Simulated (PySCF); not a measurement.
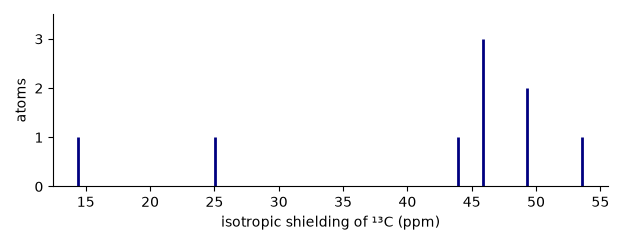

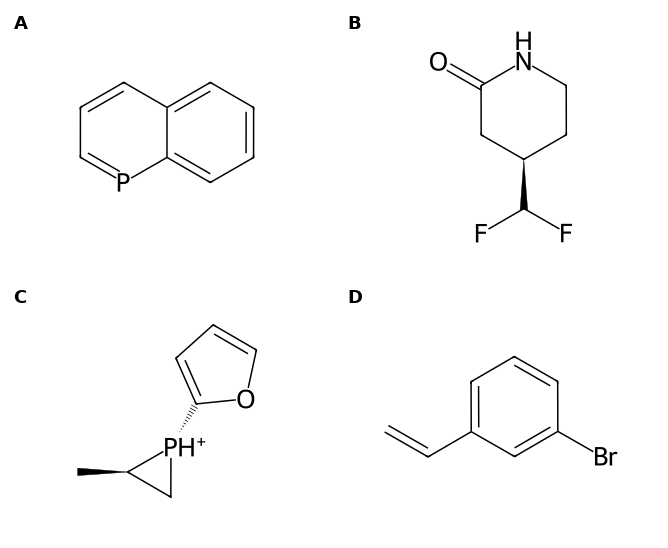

The sticks are computed shieldings of one of the molecules, for one fixed geometry (PBE0-D3(BJ)/def2-SVP) without averaging over rotations. Low shielding means a high chemical shift. Method: GIAO PBE0/pcSseg-1 NMR shielding, non-relativistic, IEF-PCM dichloromethane (PySCF 2.14.0).

> Match the spectrum to a structure.

A, `c1ccc2pcccc2c1`. Its 9 C atoms give lines at 14.4, 25.1, 44.0, 45.9 (3 atoms), 49.3 (2 atoms), 53.6 ppm.

Timing: 4 timed runs behind this (PBE0/pcSseg-1 NMR shielding; inputs of 16 to 19 atoms) took 34 to 38 s of wall time each, on one thread of Arm Neoverse V1 or Arm Neoverse V2. The hosts were shared with other jobs, which can slow a run.
